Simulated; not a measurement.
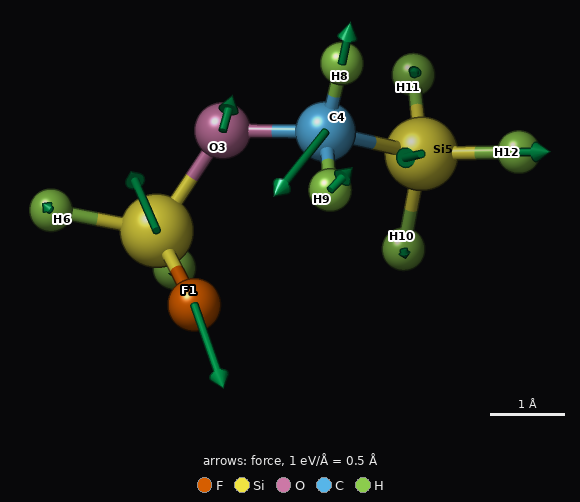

Starting geometry of CH$_{7}$FOSi$_{2}$ (coarse preliminary run) with the computed forces as green arrows. A ball-and-stick model, seen from a free direction.

The start comes from a force field.

Method: RKS PBE-D4/def2-SVP. Settings: force threshold 0.03 eV/Å; at most 200 steps.

Question: What follows when this structure is relaxed?

Answer: It isn't relaxed: the largest force vector, on the F atom, is 3.14 eV/Å. The final displacements have little in common with the starting forces (cosine between the two patterns −0.02). Over 18 geometry steps the energy falls by 10.1 kcal/mol. The largest force component goes from 2.9 to 0.019 eV/Å. The forces were under the threshold at step 13 (counted from 0), but the run went on from there. The F atom moves most after the best rigid fit: 0.97 Å. Largest moves by element: F 0.97 Å, H 0.94 Å, Si 0.21 Å, C 0.20 Å, O 0.14 Å. Near-neighbour distances that change, for instance: F–Si 1.561 → 1.639 Å, C–Si 1.846 → 1.915 Å, H–Si 1.449 → 1.506 Å, C–H 1.076 → 1.112 Å. Among the angles between lasting bonds that change: O–C–Si 122.8° → 110.8°, O–C–H 102.6° → 112.2°, F–Si–H 111.4° → 105.9°. Among other motions, groups turn about O–Si by about 30°.

The run behind this (12 atoms in its input) took 26 s of wall time on 4 threads of Arm Neoverse V1. Command: `dft run in.yaml --threads 4 --pin off --events-out ev --progress --plain --max-ram 10444MiB`. The host was shared, and the program was a development build.
